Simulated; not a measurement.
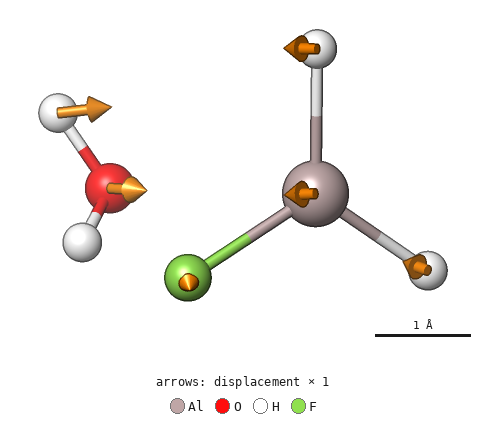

A relaxation of AlH4OF. The starting structure is drawn; orange arrows show the displacements, at their true length. The two geometries are superimposed by the best rigid fit.

The picture is a ball-and-stick view, seen at a tilt.

The run was meant to prepare an end point of a later path (reaction) calculation, from a guessed geometry; whether the relaxed structure still is that end point isn't judged here.

Theory: RKS PBE0-D4/def2-mTZVP.

Input
```yaml
crystal:
  periodic: [false, false, false]
  atoms:
    - { symbol: Al, position_ang: [0.057132, 0.421095, -0.505818] }
    - { symbol: O, position_ang: [-0.04213, 0.000954, 2.425397] }
    - { symbol: H, position_ang: [-0.943103, -0.135288, 2.742708] }
    - { symbol: H, position_ang: [1.458401, -0.126558, -0.973925] }
    - { symbol: H, position_ang: [-1.359247, -0.150217, -0.906633] }
    - { symbol: F, position_ang: [0.054554, 1.878587, 0.335181] }
    - { symbol: H, position_ang: [0.013393, 0.969927, 2.253889] }
basis:
  gaussian: { orbitals: def2-mTZVP }
hamiltonian:
  xc: pbe0
  dispersion: d4
relax:
  f_tol: 0.03
  max_steps: 50
output:
  orbitals: {}
```

Launched with:
```bash
dft run input.yaml --threads 1 --pin off --max-ram 2048MiB --backend cpu --events-out ev --progress --plain --runs-dir out
```

Q: Describe the change and its energy.

A: The largest move after the best rigid fit is that of H3, 0.60 Å. By element the largest moves are H 0.60 Å, O 0.55 Å, Al 0.41 Å, F 0.25 Å. Some distances before and after: Al1–O2 2.963 → 2.011 Å, Al1–H5 1.579 → 1.595 Å, O2–H7 0.986 → 0.971 Å, Al1–H4 1.576 → 1.585 Å. New bonds form, among them: Al1–O2 (2.96 → 2.01 Å). Bond angles that change, for instance: H4–Al1–H5 126.6° → 122.4°, H3–O2–H7 104.4° → 106.5°. The energy falls by 0.643 eV in 8 geometry steps. The largest force component goes from 0.82 to 0.0092 eV/Å. The run took 12 s on 1 thread of Intel(R) Xeon(R) 6975P-C (Granite Rapids), with other jobs on the host, peak memory 0.15 GiB.
